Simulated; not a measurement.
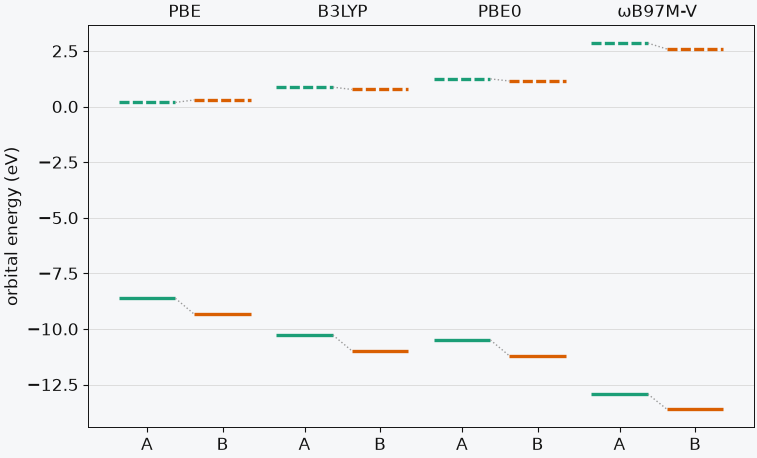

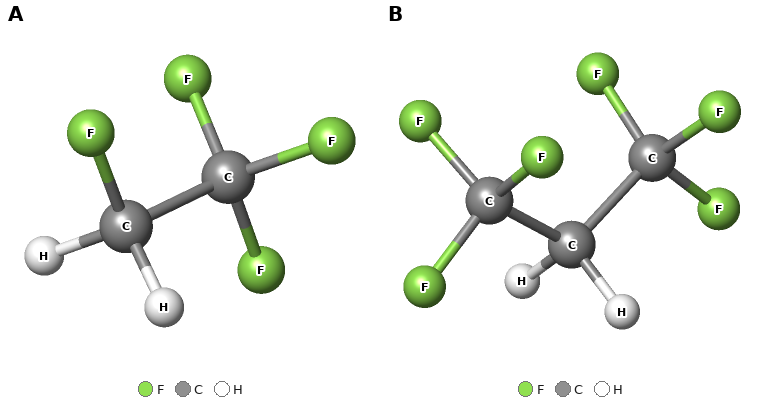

One change: A, C₂H₂F₄ (SMILES FCC(F)(F)F), becomes B, C₃H₂F₆ (SMILES FC(F)(F)CC(F)(F)F). F on C is replaced by CF₃ (bound through C). HOMO (solid) and LUMO (dashed) computed in def2-TZVPP at PBE0-D4/def2-TZVP geometries, both minima by their frequencies, gas phase. Empty levels above zero depend strongly on the basis.

What does the change do to HOMO and LUMO?

PBE: the HOMO falls by 0.72 eV, the LUMO rises by 0.11 eV, and the separation goes from 8.81 to 9.63 eV. B3LYP: the HOMO falls by 0.70 eV, the LUMO falls by 0.10 eV, and the separation goes from 11.15 to 11.75 eV. PBE0: the HOMO falls by 0.71 eV, the LUMO falls by 0.09 eV, and the separation goes from 11.74 to 12.35 eV. ωB97M-V: the HOMO falls by 0.68 eV, the LUMO falls by 0.26 eV, and the separation goes from 15.78 to 16.19 eV.

Do the functionals agree on the effect?

Not on every direction; the HOMO shift lies between −0.72 and −0.68 eV and the LUMO shift between −0.26 and 0.11 eV, while the separations themselves differ by up to 7.0 eV between functionals.
